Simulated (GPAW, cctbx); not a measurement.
# ScTe: does the functional change the density? PBE, LDA, revPBE and r²SCAN

ScTe (space group P6₃/mmc, No. 194), a = 4.155 Å and c = 6.894 Å. The same cell was run with PBE, LDA, revPBE and r²SCAN in GPAW, and the bars show how far three structure factors of the conventional cell lie from those by PBE. The geometry is the one relaxed with PBE. Core electrons are frozen as in free atoms, for r²SCAN as in those by PBE.

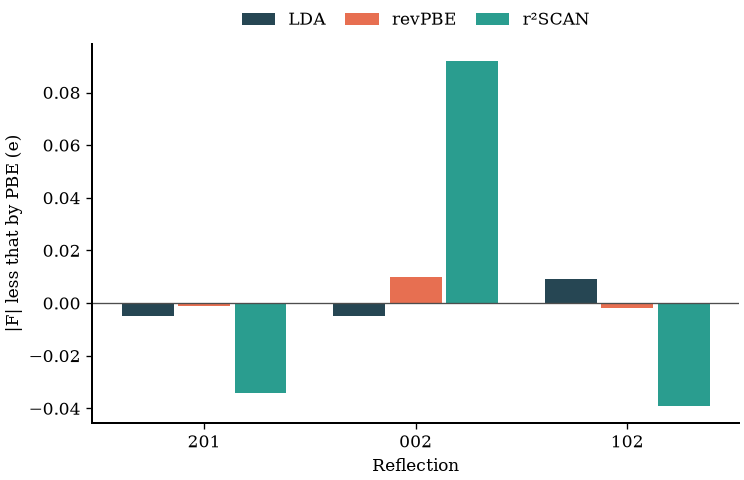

```
functional  F(201) (e)  F(002) (e)  F(102) (e)
       PBE      63.402      57.040      71.560
       LDA      63.397      57.035      71.569
    revPBE      63.401      57.050      71.558
    r²SCAN      63.368      57.132      71.521
```

The largest difference is 0.092 e, by r²SCAN on 002. For comparison, bonding itself changes |F| of 002 by 0.217 e with PBE, so the functional matters on that scale. The structure is taken as given: this run doesn't tell whether it is the form that the compound takes at room conditions.

Unless a measurement is named, the values are calculated.

Wall times of the underlying runs (ScTe), on shared hosts:

| program | run | level | atoms | k-mesh | cutoff | hardware | runs | wall time |
| --- | --- | --- | --- | --- | --- | --- | --- | --- |
| GPAW | SCF and density | PBE | 4 | 7×7×4 | 450 eV | 4 MPI ranks of Arm Neoverse V2 | 1 | 12 s |
| cctbx | structure factors | – | – | – | – | 1 thread of Arm Neoverse V2 | 3 | 0.2 to 0.23 s each |
| GPAW | SCF and density | LDA | 4 | 7×7×4 | 450 eV | 4 MPI ranks of Arm Neoverse V2 | 1 | 11 s |
| GPAW | SCF and density | revPBE | 4 | 7×7×4 | 450 eV | 4 MPI ranks of Arm Neoverse V2 | 1 | 13 s |
| GPAW | SCF and density | r2SCAN | 4 | 7×7×4 | 450 eV | 4 MPI ranks of Arm Neoverse V2 | 1 | 33 s |

Each time is that of one step. Some steps read the files of earlier runs, which need not all be listed here.
